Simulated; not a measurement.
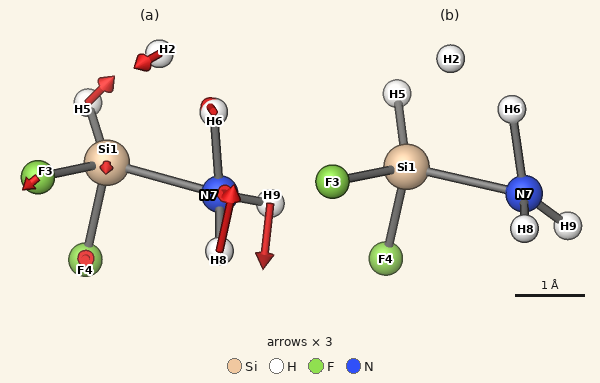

The structure of SiNH$_{5}$F$_{2}$ before (left) and after (right) a constrained relaxation, at one scale. The red arrows give the displacements, 3 times their true length.

Style: ball-and-stick. Shown at a tilt.

The reaction that was planned forms Si1–N7, H2–H6 and breaks Si1–H2, H6–N7 (atoms numbered from 1 in input order).

The calculation used RKS PBE0-D4/def2-SVP.

The input:
```yaml
crystal:
  periodic: [false, false, false]
  atoms:
    - {symbol: Si, position_ang: [-0.008800, 0.472500, 0.660200]}
    - {symbol: H, position_ang: [-1.754000, -0.250800, -0.051900]}
    - {symbol: F, position_ang: [-0.385500, 1.863400, -0.020300]}
    - {symbol: F, position_ang: [1.533900, 0.836300, 1.023300]}
    - {symbol: H, position_ang: [-0.425800, 0.098600, 1.979600]}
    - {symbol: H, position_ang: [-0.954200, -0.682600, -0.784300]}
    - {symbol: N, position_ang: [0.331000, -0.631400, -0.762700]}
    - {symbol: H, position_ang: [0.868200, -0.204100, -1.513400]}
    - {symbol: H, position_ang: [0.795200, -1.501800, -0.530500]}
basis:
  gaussian: {orbitals: def2-SVP}
hamiltonian: {xc: pbe0, dispersion: d4}
relax: {f_tol: 0.04, max_steps: 150, escape_saddle: false, constraints: [{distance: [0, 6]}, {distance: [1, 5]}, {distance: [0, 1]}, {distance: [5, 6]}]}
```

Launched with:
```bash
dft run in.yaml --threads 4 --pin off --events-out ev --progress --plain --max-ram 9574MiB
```

### Describe what moved and what it gained.

Over 10 accepted moves (13 points after the start) the energy falls by 18.0 kJ/mol. Largest force component left free by the constraints: 0.89 eV/Å at the start, 0.02 eV/Å at the end. The line search rejected the trial steps at points 3, 9, 11 of the run, counted from 0. The largest move after the best rigid fit is that of H8, 0.39 Å. By element the largest moves are H 0.39 Å, N 0.12 Å, F 0.11 Å, Si 0.07 Å. Among the contacts that change: Si1–H5 1.433 → 1.471 Å, Si1–F3 1.594 → 1.613 Å, N7–H9 1.013 → 1.023 Å, Si1–F4 1.626 → 1.634 Å. Bond angles that change, for instance: H6–N7–H8 122.1° → 103.4°, H6–N7–H9 115.3° → 134.0°, H5–Si1–N7 127.7° → 116.5°. Cost: 7.5 s on 4 threads of AMD EPYC 9R45 96-Core, on a shared host.
